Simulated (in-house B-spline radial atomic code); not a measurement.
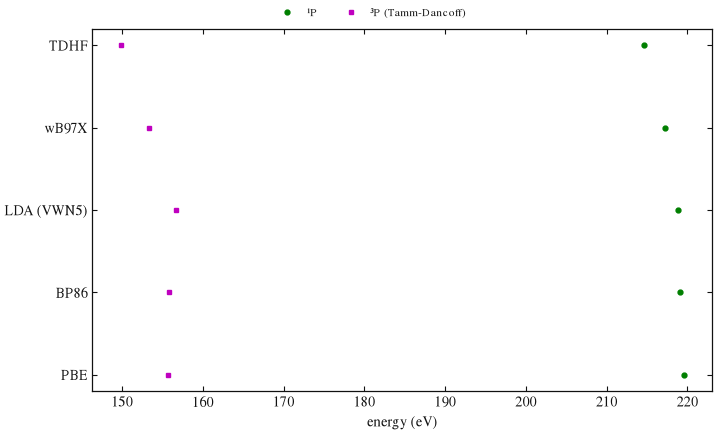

Mo³⁸⁺ (Z = 42), configuration [He] 2s2. All runs are linear response, scalar-relativistic (spin-free X2C), without spin-orbit coupling, computed with an in-house B-spline radial code. The plot shows the lowest ¹P (full response) and ³P (Tamm-Dancoff) excitations, 2s→2p, by BP86, LDA (VWN5), PBE, TDHF and wB97X.

How far do the methods spread?

The ¹P energy runs from 214.6 eV (TDHF) to 219.5 eV (PBE), the ³P energy from 149.8 eV (TDHF) to 156.7 eV (LDA (VWN5)). The gap between the two (full singlet less Tamm-Dancoff triplet) is smallest for LDA (VWN5) (62.2 eV) and largest for TDHF (64.8 eV).

Cost: 5 timed runs behind this needed 0.2 to 0.5 s of wall time each (median 0.2 s), on one thread of Intel Xeon Platinum 8259CL (Skylake/Cascade Lake). The hosts were shared with other jobs.
